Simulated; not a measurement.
## Nudged elastic band, with input and output: BH5S

The run: nudged elastic band of BH5S. Method and program: RKS r2SCAN/cc-pVDZ.

It belongs to a series of runs on one base structure; here: band between the two ends. Figures and captions count atoms from 1; the log counts them from 0 in places.

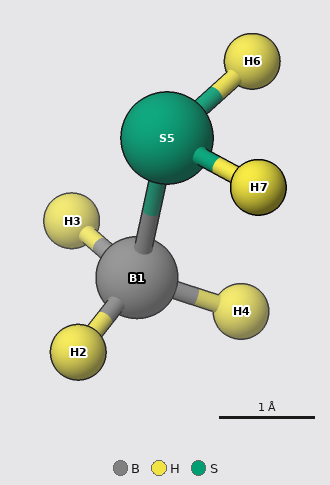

The input geometry (ball-and-stick view, seen at a tilt; atoms are numbered from 1 in the order of the input). Bond lengths as drawn: B–H 1.21 to 1.22 Å, B–S 2.01 Å and H–S 1.36 Å.

**Input**
```yaml
crystal:
  periodic: [false, false, false]
  atoms:
    - { symbol: B, position_ang: [0.032111, -0.012548, 0.072068] }
    - { symbol: H, position_ang: [0.350065, 0.680088, 1.020871] }
    - { symbol: H, position_ang: [0.856036, -0.039549, -0.823158] }
    - { symbol: H, position_ang: [-1.132435, 0.028287, -0.263284] }
    - { symbol: S, position_ang: [0.325095, -1.840051, 0.866246] }
    - { symbol: H, position_ang: [-0.241644, -2.672189, -0.048569] }
    - { symbol: H, position_ang: [-0.725227, -1.981239, 1.719128] }
basis:
  gaussian: { orbitals: cc-pVDZ }
hamiltonian:
  xc: r2scan
neb:
  order_check: false
  images: 5
  f_tol: 0.03
  max_iterations: 60
  final_atoms:
    - { symbol: B, position_ang: [0.10424629, -0.6753977, -0.57434502] }
    - { symbol: H, position_ang: [-0.3574091, 0.56148135, 2.59260628] }
    - { symbol: H, position_ang: [1.01384117, 0.11056794, -0.60286655] }
    - { symbol: H, position_ang: [-1.04470359, -0.35338258, -0.70951453] }
    - { symbol: S, position_ang: [0.56865474, -2.37638207, -0.31583196] }
    - { symbol: H, position_ang: [-0.66763554, -2.93958654, -0.34557684] }
    - { symbol: H, position_ang: [-0.15299297, -0.1645014, 2.4988306] }
  initial_path:
    images:
      - { positions_ang: [[0.032111, -0.012548, 0.072068], [0.350065, 0.680088, 1.020871], [0.856036, -0.039549, -0.823158], [-1.132435, 0.028287, -0.263284], [0.325095, -1.840051, 0.866246], [-0.241644, -2.672189, -0.048569], [-0.725227, -1.981239, 1.719128]] }
      - { positions_ang: [[-0.00094757, -0.00805035, 0.04613581], [0.2167327, 0.45714545, 1.1919612], [0.88863244, -0.00153479, -0.752982], [-1.12202125, -0.00800025, -0.37176492], [0.27947017, -1.9126716, 0.80945779], [-0.3329465, -2.75769679, -0.08058833], [-0.46491899, -1.60639267, 1.70108245]] }
      - { positions_ang: [[-0.03400615, -0.0035527, 0.02020363], [0.0834004, 0.2342029, 1.36305139], [0.92122888, 0.03647943, -0.682806], [-1.11160751, -0.0442875, -0.48024585], [0.23384534, -1.9852922, 0.75266959], [-0.42424899, -2.84320458, -0.11260766], [-0.20461098, -1.23154634, 1.6830369]] }
      - { positions_ang: [[-0.06706472, 0.00094495, -0.00572856], [-0.04993189, 0.01126035, 1.53414159], [0.95382532, 0.07449364, -0.61263], [-1.10119376, -0.08057475, -0.58872677], [0.18822051, -2.05791281, 0.69588138], [-0.51555149, -2.92871237, -0.14462699], [0.05569703, -0.85670002, 1.66499135]] }
      - { positions_ang: [[-0.00996105, -0.2245026, -0.19526738], [-0.1524243, 0.19466735, 1.88696315], [0.97383061, 0.08651841, -0.60937552], [-1.0823637, -0.17151069, -0.62898936], [0.31503192, -2.16406923, 0.3586436], [-0.56624617, -2.93233709, -0.21161027], [-0.0138663, -0.62596714, 1.94293777]] }
      - { positions_ang: [[0.04714262, -0.44995015, -0.3848062], [-0.2549167, 0.37807435, 2.23978471], [0.99383589, 0.09854317, -0.60612103], [-1.06353365, -0.26244664, -0.66925194], [0.44184333, -2.27022565, 0.02140582], [-0.61694085, -2.93596182, -0.27859356], [-0.08342963, -0.39523427, 2.22088419]] }
      - { positions_ang: [[0.10424629, -0.6753977, -0.57434502], [-0.3574091, 0.56148135, 2.59260628], [1.01384117, 0.11056794, -0.60286655], [-1.04470359, -0.35338258, -0.70951453], [0.56865474, -2.37638207, -0.31583196], [-0.66763554, -2.93958654, -0.34557684], [-0.15299297, -0.1645014, 2.4988306]] }
```

Command:
```bash
dft run input.yaml --threads 1 --pin off --max-ram 2048MiB --backend cpu --events-out ev --progress --plain --runs-dir out
```

**The program's output**
```
Engine: dft, aarch64-unknown-linux-gnu
Functional definition: r2SCAN
  parameter k0 = 0.174
  parameter k1 = 0.065
  parameter a1 = 4.9479
  exchange = r2scan_x(k0 = k0, k1 = k1, a1 = a1)
  correlation = r2scan_c
695 factors; their error is unknown
mean field evaluation 1: about -11587.7235 eV, gradient 3.0e1 eV
mean field evaluation 2: about -11586.2517 eV, gradient 3.5e1 eV
mean field evaluation 4: about -11591.1037 eV, gradient 1.1e0 eV
mean field evaluation 8: about -11591.0770 eV, gradient 1.0e-1 eV
mean field -11591.07706834 eV, -425.9642255474 hartree, gradient 3.1e-5 eV, S^2 0.000000; 0 other end points of the search recorded, 0 dependent functions left out
the calculation of the forces begins
reference -11591.07707677 eV, -425.9642258571 hartree; 13, 13 occupied and 44, 44 virtual orbitals, 695 factors
695 factors; their error is unknown
mean field evaluation 16: about -11589.5702 eV, gradient 2.1e1 eV
mean field -11591.28106114 eV, -425.9717221446 hartree, gradient 1.4e-5 eV, S^2 0.000000; 0 other end points of the search recorded, 0 dependent functions left out
[... from here on the field's lines of each further geometry are left out, up to the last ...]
NEB iter   1: max|band force component| = 5.007e0 eV/Å  barrier→ = 2.8452 eV  barrier← = 3.0492 eV  Δτ_max = 0.1949 Å  (175 SCF iters)
NEB iter   2: max|band force component| = 3.001e0 eV/Å  barrier→ = 1.7086 eV  barrier← = 1.9126 eV  Δτ_max = 0.2000 Å  (155 SCF iters)
NEB iter   3: max|band force component| = 1.261e0 eV/Å  barrier→ = 0.6760 eV  barrier← = 0.8800 eV  Δτ_max = 0.2000 Å  (149 SCF iters)
NEB iter   4: max|band force component| = 4.457e0 eV/Å  barrier→ = 0.9745 eV  barrier← = 1.1785 eV  Δτ_max = 0.1008 Å  (143 SCF iters)
NEB iter   5: max|band force component| = 6.406e-1 eV/Å  barrier→ = 0.5093 eV  barrier← = 0.7133 eV  Δτ_max = 0.1322 Å  (138 SCF iters)
NEB iter   6: max|band force component| = 4.604e-1 eV/Å  barrier→ = 0.5578 eV  barrier← = 0.7618 eV  CI = image 3  Δτ_max = 0.1057 Å  (134 SCF iters)
NEB iter   7: max|band force component| = 4.024e-1 eV/Å  barrier→ = 0.5890 eV  barrier← = 0.7930 eV  CI = image 3  Δτ_max = 0.0764 Å  (137 SCF iters)
NEB iter   8: max|band force component| = 2.905e-1 eV/Å  barrier→ = 0.5797 eV  barrier← = 0.7837 eV  CI = image 3  Δτ_max = 0.1117 Å  (134 SCF iters)
NEB iter   9: max|band force component| = 1.134e-1 eV/Å  barrier→ = 0.5751 eV  barrier← = 0.7791 eV  CI = image 3  Δτ_max = 0.0546 Å  (126 SCF iters)
NEB iter  10: max|band force component| = 4.294e-2 eV/Å  barrier→ = 0.5731 eV  barrier← = 0.7771 eV  CI = image 3  Δτ_max = 0.0167 Å  (135 SCF iters)
the calculation of the forces begins
reference -11591.24676550 eV, -425.9704618030 hartree; 13, 13 occupied and 44, 44 virtual orbitals, 695 factors
695 factors; their error is unknown
mean field -11590.50374080 eV, -425.9431561488 hartree, gradient 1.3e-5 eV, S^2 0.000000; 1 other end points of the search recorded, 0 dependent functions left out
the calculation of the forces begins
reference -11590.50374874 eV, -425.9431564407 hartree; 13, 13 occupied and 44, 44 virtual orbitals, 695 factors
NEB iter  11: max|band force component| = 2.909e-2 eV/Å  barrier→ = 0.5733 eV  barrier← = 0.7773 eV  CI = image 3  Δτ_max = 0.0000 Å  (261 SCF iters)
```

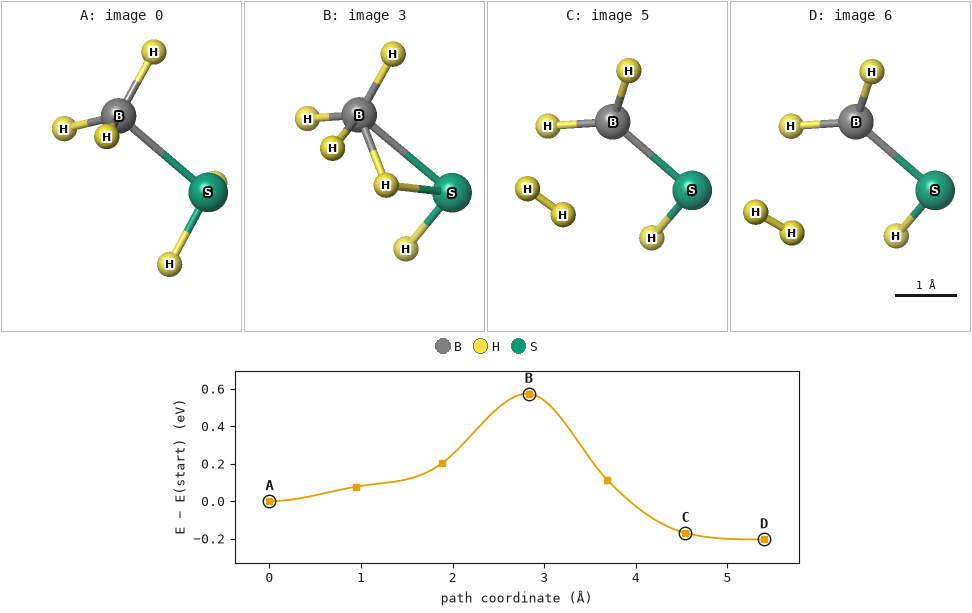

Images of the last band (counted from 0; ball-and-stick, seen at a tilt) above the energy along the path; the line is a cubic interpolation that uses the forces. The highest image is number 3, 0.573 eV above the start and 0.777 eV above the end (the climbing image); the end lies 0.204 eV below the start. The path is 5.40 Å long. The band converged in 11 iterations.

```
Total energy: -11590.50374874 eV, -425.9431564407 hartree
Atom 0 at    -0.017555    -0.219442     0.082024 Å, force    -0.012169    -0.037706    -0.011448 eV/Å
Atom 1 at    -0.249423     0.118577     1.297464 Å, force     0.003415     0.010406     0.017978 eV/Å
Atom 2 at     1.016796     0.305872    -0.233488 Å, force     0.000505     0.008925    -0.003505 eV/Å
Atom 3 at    -1.043890    -0.137246    -0.536247 Å, force     0.006360     0.010206    -0.010441 eV/Å
Atom 4 at     0.484352    -2.213887     0.317178 Å, force     0.011964    -0.004629    -0.016949 eV/Å
Atom 5 at    -0.783023    -2.695847     0.359857 Å, force    -0.006010    -0.001365    -0.000241 eV/Å
Atom 6 at     0.056744    -0.995228     1.256514 Å, force    -0.004065     0.014164     0.024606 eV/Å
Dipole moment:    -0.187461    -0.181047     0.222931 e Å
this run last wrote the band of iteration 11 to [file]
```

**The last band as extended XYZ (Å, eV, eV/Å)**
```
7
Properties=species:S:1:pos:R:3:forces:R:3 image=0 energy=-11591.07707
B     0.0321   -0.0125    0.0721    0.0092  -0.0060   0.0059
H     0.3501    0.6801    1.0209    0.0013   0.0030   0.0004
H     0.8560   -0.0395   -0.8232    0.0018   0.0013  -0.0016
H    -1.1324    0.0283   -0.2633   -0.0104   0.0003  -0.0031
S     0.3251   -1.8401    0.8662    0.0016   0.0055  -0.0021
H    -0.2416   -2.6722   -0.0486   -0.0021  -0.0014   0.0020
H    -0.7252   -1.9812    1.7191   -0.0013  -0.0025  -0.0017
7
Properties=species:S:1:pos:R:3:forces:R:3 image=1 energy=-11590.99968
B     0.0269   -0.0123    0.0249    0.0063   0.0288  -0.0058
H     0.0044    0.5744    1.0887    0.0270   0.0203  -0.0037
H     1.0209    0.1733   -0.6461   -0.0114  -0.0098  -0.0306
H    -1.0265   -0.0641   -0.5742   -0.0153  -0.0057   0.0241
S     0.3533   -1.9370    0.6570    0.0057  -0.0027   0.0300
H    -0.6781   -2.6357    0.1141    0.0308  -0.0059  -0.0327
H    -0.2370   -1.9358    1.8788   -0.0430  -0.0250   0.0187
7
Properties=species:S:1:pos:R:3:forces:R:3 image=2 energy=-11590.87334
B    -0.0497   -0.0498    0.0221   -0.0544   0.1274  -0.0395
H    -0.3415    0.3220    1.1421   -0.0608   0.1056  -0.0780
H     1.0451    0.3006   -0.3661   -0.0072   0.0294  -0.0616
H    -0.9538   -0.0790   -0.7805    0.0296   0.0241  -0.1271
S     0.3670   -2.0625    0.4056   -0.0381   0.1036   0.0025
H    -0.8732   -2.6195    0.4346   -0.0159   0.0361   0.0302
H     0.2700   -1.6490    1.6855    0.1467  -0.4263   0.2735
7
Properties=species:S:1:pos:R:3:forces:R:3 image=3 energy=-11590.50374
B    -0.0176   -0.2194    0.0820   -0.0122  -0.0377  -0.0114
H    -0.2494    0.1186    1.2975    0.0034   0.0104   0.0180
H     1.0168    0.3059   -0.2335    0.0005   0.0089  -0.0035
H    -1.0439   -0.1372   -0.5362    0.0064   0.0102  -0.0104
S     0.4844   -2.2139    0.3172    0.0120  -0.0046  -0.0169
H    -0.7830   -2.6958    0.3599   -0.0060  -0.0014  -0.0002
H     0.0567   -0.9952    1.2565   -0.0041   0.0142   0.0246
7
Properties=species:S:1:pos:R:3:forces:R:3 image=4 energy=-11590.96205
B     0.0659   -0.5030   -0.1406    0.0623  -0.1951  -0.1510
H    -0.2634    0.1846    1.6178   -0.0086   0.0536   0.1735
H     0.9950    0.2557   -0.2451   -0.0043  -0.0508  -0.0312
H    -1.0543   -0.1704   -0.4255    0.0060  -0.0313   0.0431
S     0.5172   -2.2720   -0.0016    0.0105  -0.0428  -0.1654
H    -0.7405   -2.7672    0.1261    0.0145  -0.0406  -0.1067
H    -0.0558   -0.5649    1.6122   -0.0804   0.3069   0.2377
7
Properties=species:S:1:pos:R:3:forces:R:3 image=5 energy=-11591.24676
B     0.0894   -0.5987   -0.3757    0.0030  -0.0151  -0.0328
H    -0.3109    0.3699    2.0720   -0.0086   0.0329   0.0635
H     1.0042    0.1802   -0.4251    0.0057  -0.0193  -0.0281
H    -1.0581   -0.2600   -0.4789    0.0010  -0.0154  -0.0146
S     0.5421   -2.3176   -0.1871    0.0025  -0.0029  -0.0219
H    -0.7059   -2.8523   -0.1466    0.0001  -0.0153  -0.0340
H    -0.0968   -0.3588    2.0847   -0.0037   0.0351   0.0679
7
Properties=species:S:1:pos:R:3:forces:R:3 image=6 energy=-11591.28106
B     0.1042   -0.6754   -0.5743    0.0060   0.0051   0.0159
H    -0.3574    0.5615    2.5926    0.0041  -0.0217  -0.0020
H     1.0138    0.1106   -0.6029   -0.0017  -0.0040  -0.0039
H    -1.0447   -0.3534   -0.7095   -0.0051  -0.0012  -0.0090
S     0.5687   -2.3764   -0.3158   -0.0006  -0.0022  -0.0059
H    -0.6676   -2.9396   -0.3456    0.0010   0.0030   0.0027
H    -0.1530   -0.1645    2.4988   -0.0038   0.0211   0.0022
```

**Key numbers**

| quantity | value |
| --- | --- |
| outcome | converged |
| highest image above the start | 0.573 eV |
| highest image above the end | 0.777 eV |
| hardware | 1 thread of Arm Neoverse N1, 54 GiB of memory available, shared host |
| wall time | 3.4 min |
| peak memory | 0.11 GiB |

**Remarks**

Whether the highest image is a saddle point, and of what order, was not checked.
